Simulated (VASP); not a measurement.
# MgS in VASP: how settings move the PBE single point

Aim: see what changed inputs do to the PBE single point of zincblende MgS, under -1.0 % strain along z alone. This is a trial cell built on a prototype, not taken from a measured structure, and it needn't be the compound's ground state.

The runs shown are made with VASP 6.6.1. PAW datasets, plane waves. No spin polarisation (in the reference). The prototype was imposed, so other structures may be more stable.

## (1) Starting point

The cell comes from an earlier relaxation with r2SCAN in another program, then strained, with the atoms relaxed again. Some of the altered inputs switch spin polarisation on.

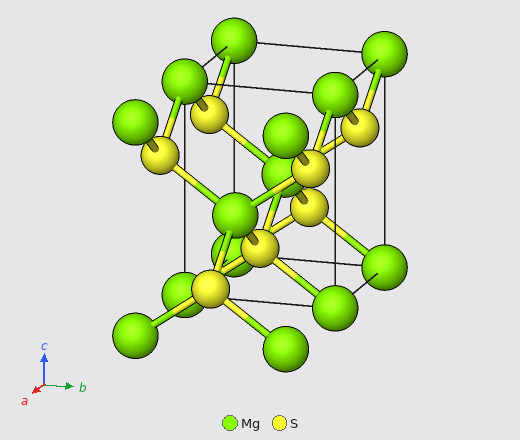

View slightly off an axis; magnesium green, sulfur yellow. 2×1×1 conventional cells are drawn.

As a file:

```xyz
2
Lattice="0.0000 2.8309 2.8026 2.8309 0.0000 2.8026 2.8309 2.8309 0.0000" Properties=species:S:1:pos:R:3 pbc="T T T"
Mg    0.0000    0.0000    0.0000
S     1.4154    1.4154    1.4013
```

## (2) Baseline

INCAR reads:

```
ENCUT = 520.000000
SIGMA = 0.020000
EDIFF = 1.00e-07
GGA = PE
PREC = Accurate
IBRION = -1
ISIF = 2
ISMEAR = -1
NBANDS = 11
NELM = 120
NSW = 0
LASPH = .TRUE.
LCHARG = .FALSE.
LWAVE = .FALSE.
LREAL = .FALSE.
```

KPOINTS reads:

```
KPOINTS created by Atomic Simulation Environment
0
Gamma
8 8 8
0 0 0
```

POSCAR reads:

```
Mg S
 1.0000000000000000
     0.0000000000000000    2.8308768411999998    2.8025680728000002
     2.8308768411999998    0.0000000000000000    2.8025680728000002
     2.8308768411999998    2.8308768411999998    0.0000000000000000
 Mg  S
   1   1
Cartesian
  0.0000000000000000  0.0000000000000000  0.0000000000000000
  1.4154384205999997  1.4154384205999997  1.4012840364000001
```

A file KPOINTS_OPT adds named points for the levels; it doesn't enter the self-consistent loop.

Potentials: the recommended PBE PAW datasets, 8 valence electrons.

On the command line:

```console
$ mpirun -np 1 vasp_std
```

The closing lines of the self-consistent loop in OSZICAR:

```text
DAV:  11    -0.846689891038E+01   -0.44476E-05   -0.54556E-05  1578   0.301E-02    0.529E-02
DAV:  12    -0.846690035202E+01   -0.14416E-05   -0.67062E-06  1496   0.129E-02    0.608E-03
DAV:  13    -0.846690034859E+01    0.34276E-08   -0.27885E-07  1604   0.271E-03
   1 F= -.84669003E+01 E0= -.84669003E+01  d E =-.409895E-12
```

Run time: 22 s. Hardware: 1 MPI rank of Intel Xeon Platinum 8488C, shared host; peak memory 0.2 GiB.

It gives: energy (σ→0) -8.4669 eV, pressure 1.54 GPa, gap on the mesh 3.49 eV.

## (3) Try 1

INCAR, as its differences from that of step 2:

```diff
@@ -2,3 +2,2 @@
 SIGMA = 0.020000
-EDIFF = 1.00e-07
 GGA = PE
@@ -15 +14,3 @@
 LREAL = .FALSE.
+EDIFF = 1e-06
+NELECT = 7.9
```

KPOINTS is that of step 2.

POSCAR is that of step 2.

On the command line:

```console
$ mpirun -np 1 vasp_std
```

Printed to the terminal (iteration lines stand in OSZICAR):

```text
POSCAR found type information on POSCAR MgS
 POSCAR found :  2 types and       2 ions
 LDA part: xc-table for (Slater+PW92), standard interpolation
 POSCAR, INCAR and KPOINTS ok, starting setup
 FFT: planning ... GRIDC
 FFT: planning ... GRID_SOFT
 FFT: planning ... GRID
 WAVECAR not read
 entering main loop
 the old and the new charge density differ
    0.388E+00
```

OSZICAR:

```text
N       E                     dE             d eps       ncg     rms          rms(c)
DAV:   1     0.232545332546E+02    0.23255E+02   -0.28765E+03  1330   0.483E+02
DAV:   2    -0.719820504879E+01   -0.30453E+02   -0.29365E+02  1597   0.984E+01
DAV:   3    -0.895539742759E+01   -0.17572E+01   -0.17475E+01  1666   0.254E+01
DAV:   4    -0.896870258334E+01   -0.13305E-01   -0.13303E-01  1531   0.264E+00
DAV:   5    -0.896886836895E+01   -0.16579E-03   -0.16578E-03  1663   0.296E-01    0.388E+00
DAV:   6    -0.859937794175E+01    0.36949E+00   -0.89766E-01  1418   0.356E+00    0.297E+00
DAV:   7    -0.856664177648E+01    0.32736E-01   -0.26430E-01  1517   0.207E+00    0.220E+00
DAV:   8    -0.857404325176E+01   -0.74015E-02   -0.26426E-02  1454   0.865E-01    0.121E+00
DAV:   9    -0.857276377355E+01    0.12795E-02   -0.35850E-03  1471   0.265E-01    0.406E-01
DAV:  10    -0.857291753433E+01   -0.15376E-03   -0.79192E-04  1514   0.128E-01    0.779E-02
DAV:  11    -0.857293186119E+01   -0.14327E-04   -0.45241E-05  1545   0.301E-02    0.631E-02
DAV:  12    -0.857293157398E+01    0.28721E-06   -0.77494E-06  1544   0.126E-02
   1 F= -.85729316E+01 E0= -.85722566E+01  d E =-.134987E-02
```

Parts of OUTCAR:

```text
k-points           NKPTS =     59   k-points in BZ     NKDIM =     59   number of bands    NBANDS=     11

   NELECT =       7.9000    total number of electrons

   dimension x,y,z NGX =    30 NGY =   30 NGZ =   30
   dimension x,y,z NGXF=    60 NGYF=   60 NGZF=   60

  energy-cutoff  :      520.00
  volume of cell :       44.92
      direct lattice vectors                 reciprocal lattice vectors
     0.000000000  2.830876841  2.802568073    -0.176623721  0.176623721  0.178407798
     2.830876841  0.000000000  2.802568073     0.176623721 -0.176623721  0.178407798
     2.830876841  2.830876841  0.000000000     0.176623721  0.176623721 -0.178407798

 k-points in reciprocal lattice and weights: KPOINTS created by Atomic Simulation Env
   0.00000000  0.00000000  0.00000000       0.002
   0.12500000  0.00000000  0.00000000       0.016
   0.25000000  0.00000000  0.00000000       0.016
   0.37500000  0.00000000  0.00000000       0.016
   0.50000000  0.00000000  0.00000000       0.008
   0.12500000  0.12500000  0.00000000       0.004
   0.25000000  0.12500000  0.00000000       0.016
   0.37500000  0.12500000  0.00000000       0.016
[... 51 more k-points ...]

 E-fermi :   0.9840

 k-point     1 :       0.0000    0.0000    0.0000
  band No.  band energies     occupation
      1     -10.2373      2.00000
      2       1.0565      0.05193
      3       1.0565      0.05193
      4       1.0789      0.01720
      5       4.6773      0.00000
      6       9.1255      0.00000
      7       9.1255      0.00000
      8       9.1380      0.00000
      9      11.9092      0.00000
     10      12.0737      0.00000
     11      15.0044      0.00000

 k-point     2 :       0.1250    0.0000    0.0000
  band No.  band energies     occupation
      1     -10.1498      2.00000
      2       0.3971      2.00000
      3       1.0011      0.59628
      4       1.0215      0.26602
      5       5.3272      0.00000
      6       8.9423      0.00000
      7       9.2996      0.00000
      8       9.3165      0.00000
      9      11.4805      0.00000
     10      11.6090      0.00000
     11      14.3871      0.00000

 k-point     3 :       0.2500    0.0000    0.0000
  band No.  band energies     occupation
      1      -9.9234      2.00000
      2      -0.7654      2.00000
      3       0.8759      1.99105
      4       0.9081      1.95603
      5       6.1779      0.00000
      6       8.9802      0.00000
      7       9.3104      0.00000
      8       9.3840      0.00000
      9      11.5890      0.00000
     10      11.6185      0.00000
     11      13.5198      0.00000

 k-point     4 :       0.3750    0.0000    0.0000
  band No.  band energies     occupation
      1      -9.6705      2.00000
      2      -1.6893      2.00000
      3       0.7609      1.99997
      4       0.8040      1.99975
      5       6.3483      0.00000
      6       8.9428      0.00000
      7       9.0374      0.00000
      8       9.5718      0.00000
      9      12.8792      0.00000
     10      12.9236      0.00000
     11      13.5115      0.00000

[... the tables of k-points 5 to 59 left out ...]

  Total       -0.2057144     -0.2057144     -0.1759697      0.0000000     -0.0000000     -0.0000000
  in kB       -7.3374842     -7.3374842     -6.2765403      0.0000000     -0.0000000     -0.0000000
  external PRESSURE =      -6.9838363 kB  Pullay stress =       0.0000000 kB

 POSITION                                       TOTAL-FORCE (eV/Angst)
 -----------------------------------------------------------------------------------
      0.00000      0.00000      0.00000         0.000000      0.000000      0.000000
      1.41544      1.41544      1.40128        -0.000000     -0.000000     -0.000000
 -----------------------------------------------------------------------------------
    total drift:                               -0.000000     -0.000000     -0.000000

  FREE ENERGIE OF THE ION-ELECTRON SYSTEM (eV)
  ---------------------------------------------------
  free  energy   TOTEN  =        -8.5729315740 eV

  energy  without entropy=       -8.5715817059  energy(sigma->0) =       -8.57225664
```

Wall time 31 s (1 MPI rank of Intel Xeon Platinum 8488C, shared host); peak memory 0.18 GiB.

Changed: EDIFF = 1e-06, NELECT = 7.9. The run ends normally. Its total energy is on another scale than the reference's; the pressure goes from 1.5 to -0.7 GPa. The pressure of a charged cell depends on the background and is no physical response. The cell is charged, with a uniform background to balance it.

## (4) Try 2

INCAR, as its differences from that of step 2:

```diff
@@ -1,2 +1 @@
-ENCUT = 520.000000
 SIGMA = 0.020000
@@ -15 +14,2 @@
 LREAL = .FALSE.
+ENCUT = 400
```

KPOINTS is that of step 2.

POSCAR is that of step 2.

On the command line:

```console
$ mpirun -np 1 vasp_std
```

Printed to the terminal (iteration lines stand in OSZICAR):

```text
POSCAR found type information on POSCAR MgS
 POSCAR found :  2 types and       2 ions
 LDA part: xc-table for (Slater+PW92), standard interpolation
 POSCAR, INCAR and KPOINTS ok, starting setup
 FFT: planning ... GRIDC
 FFT: planning ... GRID_SOFT
 FFT: planning ... GRID
 WAVECAR not read
 entering main loop
```

OSZICAR:

```text
N       E                     dE             d eps       ncg     rms          rms(c)
DAV:   1     0.186244573132E+02    0.18624E+02   -0.30071E+03  1370   0.459E+02
DAV:   2    -0.752506893496E+01   -0.26150E+02   -0.25001E+02  1591   0.906E+01
DAV:   3    -0.897045913307E+01   -0.14454E+01   -0.14436E+01  1604   0.224E+01
DAV:   4    -0.898185271747E+01   -0.11394E-01   -0.11392E-01  1618   0.243E+00
DAV:   5    -0.898198422376E+01   -0.13151E-03   -0.13151E-03  1641   0.245E-01    0.406E+00
DAV:   6    -0.849447812220E+01    0.48751E+00   -0.12135E+00  1421   0.411E+00    0.313E+00
DAV:   7    -0.845959995341E+01    0.34878E-01   -0.26986E-01  1541   0.212E+00    0.245E+00
DAV:   8    -0.846717294565E+01   -0.75730E-02   -0.23093E-02  1439   0.914E-01    0.139E+00
DAV:   9    -0.846632329092E+01    0.84965E-03   -0.23729E-03  1460   0.242E-01    0.442E-01
DAV:  10    -0.846652377631E+01   -0.20049E-03   -0.64385E-04  1484   0.119E-01    0.866E-02
DAV:  11    -0.846653003505E+01   -0.62587E-05   -0.53815E-05  1551   0.300E-02    0.547E-02
DAV:  12    -0.846653136910E+01   -0.13341E-05   -0.64295E-06  1529   0.125E-02    0.702E-03
DAV:  13    -0.846653137928E+01   -0.10181E-07   -0.28331E-07  1581   0.268E-03
   1 F= -.84665314E+01 E0= -.84665314E+01  d E =-.415298E-12
```

From OUTCAR:

```text
k-points           NKPTS =     59   k-points in BZ     NKDIM =     59   number of bands    NBANDS=     11

   NELECT =       8.0000    total number of electrons

   dimension x,y,z NGX =    28 NGY =   28 NGZ =   28
   dimension x,y,z NGXF=    56 NGYF=   56 NGZF=   56

  energy-cutoff  :      400.00
  volume of cell :       44.92
      direct lattice vectors                 reciprocal lattice vectors
     0.000000000  2.830876841  2.802568073    -0.176623721  0.176623721  0.178407798
     2.830876841  0.000000000  2.802568073     0.176623721 -0.176623721  0.178407798
     2.830876841  2.830876841  0.000000000     0.176623721  0.176623721 -0.178407798

 k-points in reciprocal lattice and weights: KPOINTS created by Atomic Simulation Env
   0.00000000  0.00000000  0.00000000       0.002
   0.12500000  0.00000000  0.00000000       0.016
   0.25000000  0.00000000  0.00000000       0.016
   0.37500000  0.00000000  0.00000000       0.016
   0.50000000  0.00000000  0.00000000       0.008
   0.12500000  0.12500000  0.00000000       0.004
   0.25000000  0.12500000  0.00000000       0.016
   0.37500000  0.12500000  0.00000000       0.016
[... 51 more k-points ...]

 E-fermi :   1.6085

 k-point     1 :       0.0000    0.0000    0.0000
  band No.  band energies     occupation
      1     -10.1744      2.00000
      2       1.1182      2.00000
      3       1.1182      2.00000
      4       1.1440      2.00000
      5       4.6344      0.00000
      6       9.0997      0.00000
      7       9.0997      0.00000
      8       9.1090      0.00000
      9      11.8947      0.00000
     10      12.0610      0.00000
     11      14.9349      0.00000

 k-point     2 :       0.1250    0.0000    0.0000
  band No.  band energies     occupation
      1     -10.0853      2.00000
      2       0.4419      2.00000
      3       1.0619      2.00000
      4       1.0845      2.00000
      5       5.2960      0.00000
      6       8.9156      0.00000
      7       9.2743      0.00000
      8       9.2895      0.00000
      9      11.4548      0.00000
     10      11.5843      0.00000
     11      14.3012      0.00000

 k-point     3 :       0.2500    0.0000    0.0000
  band No.  band energies     occupation
      1      -9.8546      2.00000
      2      -0.7403      2.00000
      3       0.9346      2.00000
      4       0.9692      2.00000
      5       6.1464      0.00000
      6       8.9580      0.00000
      7       9.2789      0.00000
      8       9.3525      0.00000
      9      11.5640      0.00000
     10      11.5927      0.00000
     11      13.4363      0.00000

 k-point     4 :       0.3750    0.0000    0.0000
  band No.  band energies     occupation
      1      -9.5961      2.00000
      2      -1.6772      2.00000
      3       0.8181      2.00000
      4       0.8635      2.00000
      5       6.3115      0.00000
      6       8.9044      0.00000
      7       8.9991      0.00000
      8       9.5402      0.00000
      9      12.8631      0.00000
     10      12.9088      0.00000
     11      13.4465      0.00000

[... the tables of k-points 5 to 59 left out ...]

  Total        0.4175561      0.4175561      0.4717093      0.0000000      0.0000000     -0.0000000
  in kB       14.8935168     14.8935168     16.8250719      0.0000000      0.0000000     -0.0000000
  external PRESSURE =      15.5373685 kB  Pullay stress =       0.0000000 kB

 POSITION                                       TOTAL-FORCE (eV/Angst)
 -----------------------------------------------------------------------------------
      0.00000      0.00000      0.00000        -0.000000     -0.000000      0.000000
      1.41544      1.41544      1.40128         0.000000      0.000000      0.000000
 -----------------------------------------------------------------------------------
    total drift:                                0.000000      0.000000      0.000000

  FREE ENERGIE OF THE ION-ELECTRON SYSTEM (eV)
  ---------------------------------------------------
  free  energy   TOTEN  =        -8.4665313793 eV

  energy  without entropy=       -8.4665313793  energy(sigma->0) =       -8.46653138
```

Wall time 21 s (1 MPI rank of Intel Xeon Platinum 8488C, shared host); peak memory 0.16 GiB.

Changed: ENCUT = 400. VASP runs to the end. Against the reference the energy moves by +0.2 meV/atom.

(Part 1 of 2 ends here.)
